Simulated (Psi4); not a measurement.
**Run report: C3H9Si, single-point calculation**

- system: C3H9Si, multiplicity 2, SMILES [CH2][SiH](C)C
- method: PBE0/6-311+G**, UKS (Psi4 1.11)

The geometry comes from this level: PBE0-D4/def2-TZVP.

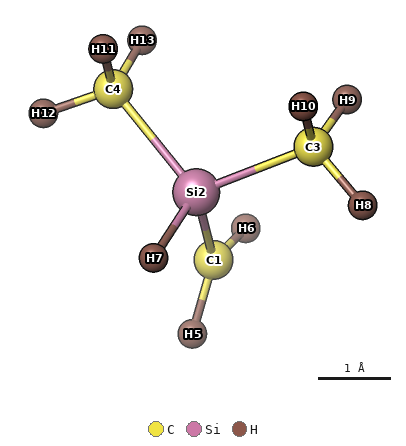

**Figure 1.** The structure (ball-and-stick view, seen at a tilt; atoms are numbered from 1 in the order of the input). Bond lengths as drawn: C–H 1.09 Å, C–Si 1.85 to 1.88 Å and H–Si 1.49 Å.

Input (job.py)
```python
import psi4

psi4.set_memory('1600 MB')
psi4.set_num_threads(1)
psi4.set_output_file('psi4.out', False)

geom = psi4.geometry("""
0 2
C     -1.595500     0.674400    -0.782100
Si     0.150400     0.172000    -0.448600
C      0.814200     1.061300     1.063300
C      0.264600    -1.681200    -0.181700
H     -1.920800     1.124100    -1.714900
H     -2.390300     0.537500    -0.053000
H      0.973000     0.544600    -1.636400
H      0.795300     2.144500     0.926000
H      0.215500     0.822600     1.946600
H      1.846200     0.761600     1.264900
H      1.297600    -1.978600     0.017900
H     -0.084000    -2.230100    -1.059200
H     -0.345800    -1.987400     0.672200
symmetry c1
""")

psi4.set_options({
    'basis': '6-311+G**',
    'reference': 'uks',
    'scf_type': 'df',
    'guess': 'core',
})

E = psi4.energy('PBE0')
print(f'PBE0 energy: {E:.10f} Eh')
```

Hardware: 1 thread of Intel Xeon @ 2.90GHz (Ice Lake), 64 GiB of memory available, shared host.

Launched with:
```bash
python job.py
```

Output
```
Psi4 1.11 release

   => Loading Basis Set <=

    Name: 6-311+G**
    Role: ORBITAL
    Keyword: BASIS

         ---------------------------------------------------------
                                   SCF
                              UKS Reference
                        1 Threads,   1525 MiB Core
         ---------------------------------------------------------

  ==> Geometry <==

    Molecular point group: c1
    Full point group: C1

    Geometry (in Angstrom), charge = 0, multiplicity = 2:

       Center              X                  Y                   Z               Mass
    ------------   -----------------  -----------------  -----------------  -----------------
         C           -1.573556092806     0.603175139200    -0.631656488022    12.000000000000
         SI           0.172343907194     0.100775139200    -0.298156488022    27.976926534650
         C            0.836143907194     0.990075139200     1.213743511978    12.000000000000
         C            0.286543907194    -1.752424860800    -0.031256488022    12.000000000000
         H           -1.898856092806     1.052875139200    -1.564456488022     1.007825032230
         H           -2.368356092806     0.466275139200     0.097443511978     1.007825032230
         H            0.994943907194     0.473375139200    -1.485956488022     1.007825032230
         H            0.817243907194     2.073275139200     1.076443511978     1.007825032230
         H            0.237443907194     0.751375139200     2.097043511978     1.007825032230
         H            1.868143907194     0.690375139200     1.415343511978     1.007825032230
         H            1.319543907194    -2.049824860800     0.168343511978     1.007825032230
         H           -0.062056092806    -2.301324860800    -0.908756488022     1.007825032230
         H           -0.323856092806    -2.058624860800     0.822643511978     1.007825032230

  Running in c1 symmetry.

  Rotational constants: A =      0.18472  B =      0.18208  C =      0.10908 [cm^-1]
  Rotational constants: A =   5537.91368  B =   5458.59067  C =   3270.06247 [MHz]
  Nuclear repulsion =  166.054028368787073

  Charge       = 0
  Multiplicity = 2
  Electrons    = 41
  Nalpha       = 21
  Nbeta        = 20

  ==> Algorithm <==

  SCF Algorithm Type is DF.
  DIIS enabled.
  MOM disabled.
  Fractional occupation disabled.
  Guess Type is CORE.
  Energy threshold   = 1.00e-06
  Density threshold  = 1.00e-06
  Integral threshold = 1.00e-12

  ==> Primary Basis <==

  Basis Set: 6-311+G**
    Blend: 6-311+G**
    Number of shells: 80
    Number of basis functions: 150
    Number of Cartesian functions: 154
    Spherical Harmonics?: true
    Max angular momentum: 2

  ==> DFT Potential <==

   => LibXC <=

    Version 7.1.2

   => Composite Functional: PBE0 <=

    PBE0 Hyb-GGA Exchange-Correlation Functional

    Deriv               =              1
    GGA                 =           TRUE
    Meta                =          FALSE

    Exchange Hybrid     =           TRUE
    MP2 Hybrid          =          FALSE

   => Exchange Functionals <=

    0.7500   Perdew, Burke & Ernzerhof

   => Exact (HF) Exchange <=

    0.2500               HF

   => Correlation Functionals <=

    1.0000   Perdew, Burke & Ernzerhof

   => LibXC Density Thresholds  <==

    XC_HYB_GGA_XC_PBEH:  1.00E-15

   => Molecular Quadrature <=

    Radial Scheme          =       TREUTLER
    Pruning Scheme         =           NONE
    Nuclear Scheme         =       TREUTLER

    Blocking Scheme        =         OCTREE
    BS radius alpha        =              1
    Pruning alpha          =              1
    Radial Points          =             75
    Spherical Points       =            302
    Total Points           =         280259
    Total Blocks           =           2113
    Max Points             =            256
    Max Functions          =            150
    Weights Tolerance      =       1.00E-15

   => Loading Basis Set <=

    Name: (6-311+G** AUX)
    Role: JKFIT
    Keyword: DF_BASIS_SCF

  ==> Integral Setup <==

  DFHelper Memory: AOs need 0.129 GiB; user supplied 0.210 GiB.
  SCF_SUBTYPE=INCORE selected. In-core MEM_DF algorithm will be used.
  Using in-core AOs.

  ==> MemDFJK: Density-Fitted J/K Matrices <==

    J tasked:                   Yes
    K tasked:                   Yes
    wK tasked:                   No
    Memory [MiB]:               215
    Algorithm:                 Core
    Schwarz Cutoff:           1E-12
    Mask sparsity (%):       1.4311
    Fitting Condition:        1E-10

   => Auxiliary Basis Set <=

  Basis Set: (6-311+G** AUX)
    Blend: HEAVY-AUG-CC-PVTZ-JKFIT
    Number of shells: 222
    Number of basis functions: 728
    Number of Cartesian functions: 888
    Spherical Harmonics?: true
    Max angular momentum: 4

  Cached 100.0% of DFT collocation blocks in 0.907 [GiB].

  Minimum eigenvalue in the overlap matrix is 3.5383761677E-04.
  Reciprocal condition number of the overlap matrix is 3.6993523283E-05.
    Using symmetric orthogonalization.

  ==> Pre-Iterations <==

  SCF Guess: Core (One-Electron) Hamiltonian.

   -------------------------------------------------------
    Irrep   Nso     Nmo     Nalpha   Nbeta   Ndocc  Nsocc
   -------------------------------------------------------
     A        150     150      21      20      20       1
   -------------------------------------------------------
    Total     150     150      21      20      20       1
   -------------------------------------------------------

  ==> Iterations <==

                           Total Energy        Delta E     RMS |[F,P]|

   @DF-UKS iter   1:  -274.31954709320462   -2.74320e+02   1.69723e-01 ADIIS
   @DF-UKS iter   2:  -294.27749020311120   -1.99579e+01   3.95115e-02 DIIS/ADIIS
   @DF-UKS iter   3:  -346.51528877823125   -5.22378e+01   8.57391e-02 DIIS/ADIIS
   @DF-UKS iter   4:  -403.60039044054628   -5.70851e+01   2.71057e-02 DIIS/ADIIS
   @DF-UKS iter   5:  -373.47344716087645    3.01269e+01   5.38480e-02 DIIS/ADIIS
   @DF-UKS iter   6:  -401.83775722394898   -2.83643e+01   2.40667e-02 DIIS/ADIIS
   @DF-UKS iter   7:  -407.30469214058235   -5.46693e+00   1.36336e-02 DIIS/ADIIS
   @DF-UKS iter   8:  -408.12352952758675   -8.18837e-01   9.67837e-03 DIIS/ADIIS
   @DF-UKS iter   9:  -408.58687969007724   -4.63350e-01   6.11665e-03 DIIS/ADIIS
   @DF-UKS iter  10:  -408.88904863370090   -3.02169e-01   2.32278e-03 DIIS/ADIIS
   @DF-UKS iter  11:  -408.95162625820183   -6.25776e-02   4.63792e-04 DIIS/ADIIS
   @DF-UKS iter  12:  -408.95443368484240   -2.80743e-03   8.13278e-05 DIIS
   @DF-UKS iter  13:  -408.95452838438030   -9.46995e-05   1.77808e-05 DIIS
   @DF-UKS iter  14:  -408.95453405041860   -5.66604e-06   9.51349e-06 DIIS
   @DF-UKS iter  15:  -408.95453527252334   -1.22210e-06   4.10490e-06 DIIS
   @DF-UKS iter  16:  -408.95453557873577   -3.06212e-07   1.05372e-06 DIIS
   @DF-UKS iter  17:  -408.95453559890564   -2.01699e-08   3.31180e-07 DIIS
  Energy and wave function converged.

  ==> Post-Iterations <==

   Electrons on quadrature grid:
      Nalpha   =   20.9999757569 ; deviation = -2.424e-05
      Nbeta    =   19.9999735585 ; deviation = -2.644e-05
      Ntotal   =   40.9999493154 ; deviation = -5.068e-05

   @Spin Contamination Metric:   4.242901523E-03
   @S^2 Expected:                7.500000000E-01
   @S^2 Observed:                7.542429015E-01
   @S   Expected:                5.000000000E-01
   @S   Observed:                5.000000000E-01

    Orbital Energies [Eh]
    ---------------------

    Alpha Occupied:

       1A    -66.218586     2A    -10.226441     3A    -10.199064
       4A    -10.199014     5A     -5.306370     6A     -3.640697
       7A     -3.640226     8A     -3.639990     9A     -0.737116
      10A     -0.702140    11A     -0.693579    12A     -0.497743
      13A     -0.441647    14A     -0.425316    15A     -0.417098
      16A     -0.407546    17A     -0.405589    18A     -0.341957
      19A     -0.330002    20A     -0.321983    21A     -0.245576

    Alpha Virtual:

      22A      0.003939    23A      0.023973    24A      0.027195
      25A      0.033547    26A      0.066455    27A      0.067975
      28A      0.070144    29A      0.071070    30A      0.075067
      31A      0.093806    32A      0.102315    33A      0.104693
      34A      0.106494    35A      0.113801    36A      0.120524
      37A      0.128957    38A      0.133805    39A      0.147915
      40A      0.158236    41A      0.165070    42A      0.172707
      43A      0.178316    44A      0.204554    45A      0.214957
      46A      0.226536    47A      0.252268    48A      0.272315
      49A      0.300091    50A      0.304161    51A      0.336478
      52A      0.350478    53A      0.366431    54A      0.395500
      55A      0.437049    56A      0.464969    57A      0.493477
      58A      0.499918    59A      0.524936    60A      0.527416
      61A      0.543115    62A      0.576268    63A      0.604635
      64A      0.635065    65A      0.643404    66A      0.644858
      67A      0.659679    68A      0.678062    69A      0.692839
      70A      0.696021    71A      0.733396    72A      0.754729
      73A      0.777480    74A      0.819549    75A      0.871953
      76A      0.876146    77A      0.883347    78A      0.917957
      79A      0.922413    80A      1.058975    81A      1.081042
      82A      1.090196    83A      1.153644    84A      1.170628
      85A      1.308015    86A      1.354024    87A      1.391316
      88A      1.393977    89A      1.465925    90A      1.468313
      91A      1.481910    92A      1.506446    93A      1.555679
      94A      1.580463    95A      1.597308    96A      1.611519
      97A      1.617312    98A      1.620396    99A      1.660362
     100A      1.723036   101A      1.749900   102A      1.772055
     103A      1.782784   104A      1.784947   105A      1.788035
     106A      1.841880   107A      1.873208   108A      1.932089
     109A      2.012766   110A      2.074718   111A      2.100128
     112A      2.187755   113A      2.196581   114A      2.209971
     115A      2.245250   116A      2.264061   117A      2.470996
     118A      2.476823   119A      2.487713   120A      2.504903
     121A      2.512174   122A      2.543155   123A      2.549220
     124A      2.559964   125A      2.566131   126A      2.589449
     127A      2.606761   128A      2.665478   129A      2.675302
     130A      2.712234   131A      2.784737   132A      2.809690
     133A      2.859599   134A      2.928183   135A      3.200281
     136A      3.295523   137A      3.310100   138A      3.758651
     139A      3.772006   140A      3.779027   141A      3.798930
     142A      3.803159   143A      5.761275   144A     11.552080
     145A     11.585721   146A     11.615037   147A     23.910295
     148A     24.041986   149A     24.055816   150A    141.365439

    Beta Occupied:

       1A    -66.218863     2A    -10.212350     3A    -10.198413
       4A    -10.198403     5A     -5.306691     6A     -3.641105
       7A     -3.640655     8A     -3.640302     9A     -0.731095
      10A     -0.700693    11A     -0.655731    12A     -0.494005
      13A     -0.435918    14A     -0.424224    15A     -0.411911
      16A     -0.405255    17A     -0.405090    18A     -0.330328
      19A     -0.320750    20A     -0.320353

    Beta Virtual:

      21A     -0.076665    22A      0.005943    23A      0.027865
      24A      0.033045    25A      0.034361    26A      0.067754
      27A      0.070089    28A      0.072319    29A      0.072877
      30A      0.081471    31A      0.096036    32A      0.105048
      33A      0.105856    34A      0.109222    35A      0.122067
      36A      0.123019    37A      0.131426    38A      0.138817
      39A      0.149607    40A      0.165878    41A      0.173338
      42A      0.180801    43A      0.183731    44A      0.209462
      45A      0.215606    46A      0.234927    47A      0.256067
      48A      0.274460    49A      0.301186    50A      0.305990
      51A      0.338448    52A      0.352869    53A      0.369198
      54A      0.404109    55A      0.437940    56A      0.475315
      57A      0.496389    58A      0.501084    59A      0.528379
      60A      0.530211    61A      0.546631    62A      0.579948
      63A      0.632294    64A      0.639641    65A      0.646419
      66A      0.667300    67A      0.668784    68A      0.684886
      69A      0.697909    70A      0.701981    71A      0.734956
      72A      0.756111    73A      0.782175    74A      0.844333
      75A      0.876760    76A      0.880135    77A      0.892631
      78A      0.918477    79A      0.924180    80A      1.072504
      81A      1.083706    82A      1.114531    83A      1.154629
      84A      1.171582    85A      1.332837    86A      1.356255
      87A      1.393146    88A      1.399511    89A      1.467062
      90A      1.468547    91A      1.498041    92A      1.514121
      93A      1.564669    94A      1.581233    95A      1.597872
      96A      1.616672    97A      1.618603    98A      1.621094
      99A      1.672296   100A      1.726381   101A      1.751203
     102A      1.777181   103A      1.784033   104A      1.789175
     105A      1.804064   106A      1.856421   107A      1.899693
     108A      1.965306   109A      2.013457   110A      2.078155
     111A      2.100570   112A      2.191926   113A      2.198035
     114A      2.210896   115A      2.246458   116A      2.265326
     117A      2.471743   118A      2.477424   119A      2.489078
     120A      2.507486   121A      2.514423   122A      2.545088
     123A      2.549939   124A      2.562869   125A      2.568071
     126A      2.590924   127A      2.610736   128A      2.667136
     129A      2.675471   130A      2.717436   131A      2.786194
     132A      2.860527   133A      2.876335   134A      2.935429
     135A      3.204500   136A      3.297930   137A      3.324513
     138A      3.772589   139A      3.779680   140A      3.780229
     141A      3.799811   142A      3.804758   143A      5.761337
     144A     11.551799   145A     11.585537   146A     11.614839
     147A     23.924985   148A     24.042607   149A     24.056452
     150A    141.365179

    Final Occupation by Irrep:
              A
    DOCC [    20 ]
    SOCC [     1 ]
    NA   [    21 ]
    NB   [    20 ]

  @DF-UKS Final Energy:  -408.95453559890564

   => Energetics <=

    Nuclear Repulsion Energy =            166.0540283687870726
    One-Electron Energy =                -890.5763303070755228
    Two-Electron Energy =                 346.0950575075699476
    DFT Exchange-Correlation Energy =     -30.5272911681870944
    Empirical Dispersion Energy =           0.0000000000000000
    VV10 Nonlocal Energy =                  0.0000000000000000
    Total Energy =                       -408.9545355989056361

  UHF NO Occupations:
  HONO-2 :   19  A 1.9997475
  HONO-1 :   20  A 1.9985652
  HONO-0 :   21  A 1.0000000
  LUNO+0 :   22  A 0.0014348
  LUNO+1 :   23  A 0.0002525
  LUNO+2 :   24  A 0.0002271
  LUNO+3 :   25  A 0.0001874

Computation Completed

Properties will be evaluated at   0.000000,   0.000000,   0.000000 [a0]

Properties computed using the SCF density matrix

 Multipole Moments:

 ------------------------------------------------------------------------------------
     Multipole            Electronic (a.u.)      Nuclear  (a.u.)        Total (a.u.)
 ------------------------------------------------------------------------------------

 L = 1.  Multiply by 2.5417464519 to convert [e a0] to [Debye]
 Dipole X            :         -0.6414699            0.5514225           -0.0900475
 Dipole Y            :          0.7726957           -0.8436102           -0.0709145
 Dipole Z            :         -1.4121873            1.6041583            0.1919709
 Magnitude           :                                                    0.2235850

 ------------------------------------------------------------------------------------

	total time  =         36 seconds =       0.60 minutes
```

Standard output
```
PBE0 energy: -408.9545355989 Eh
```

Key numbers

- outcome: converged
- total energy: −408.954536 hartree
- basis functions: 150
- ⟨S²⟩: 0.754
- dipole moment: 0.57 D
- wall time: 38 s
- peak memory: 1.3 GiB
